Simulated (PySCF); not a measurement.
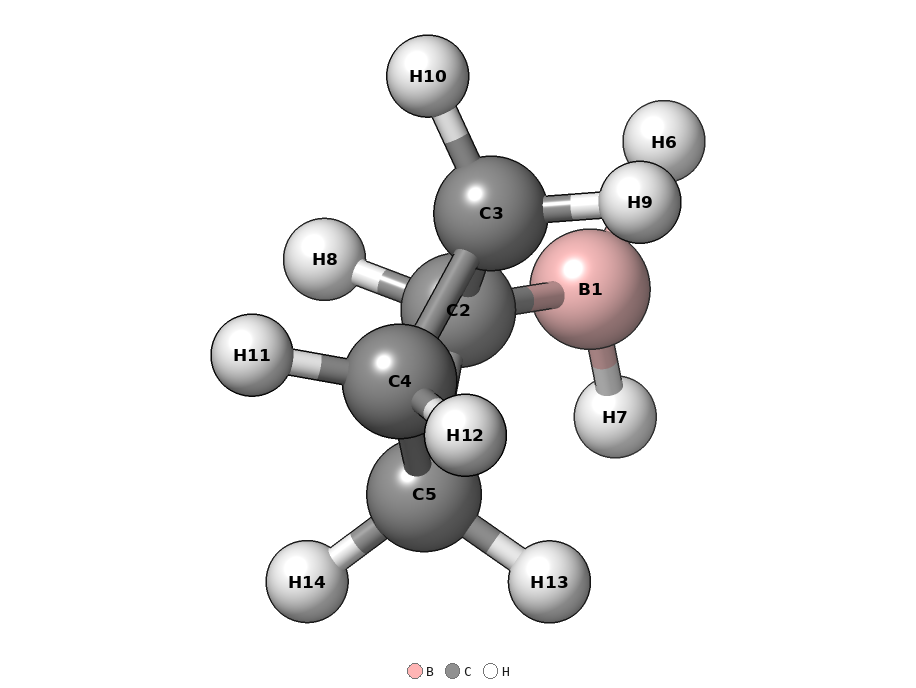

Computed geometry: PBE0-D3(BJ)/def2-SVP optimisation. No frequency run is at hand to confirm it as a minimum. Level of theory: delta-SCF UKS SCAN, pcX-2 on the ionised atom, pcseg-1 elsewhere, non-relativistic (PySCF 2.14.0).

Give the core-electron binding energies (to vacuum) of B1 1s, C2 1s, C3 1s, C4 1s.

```csv
atom,level,binding energy (eV)
B1,1s,195.8
C2,1s,290.0
C3,1s,290.3
C4,1s,290.3
```

Time and hardware: the PySCF run behind this (14 atoms in its input) took 26 s of wall time on one thread of Arm Neoverse V1, with a peak memory of 0.54 GiB. The host was shared with other jobs.
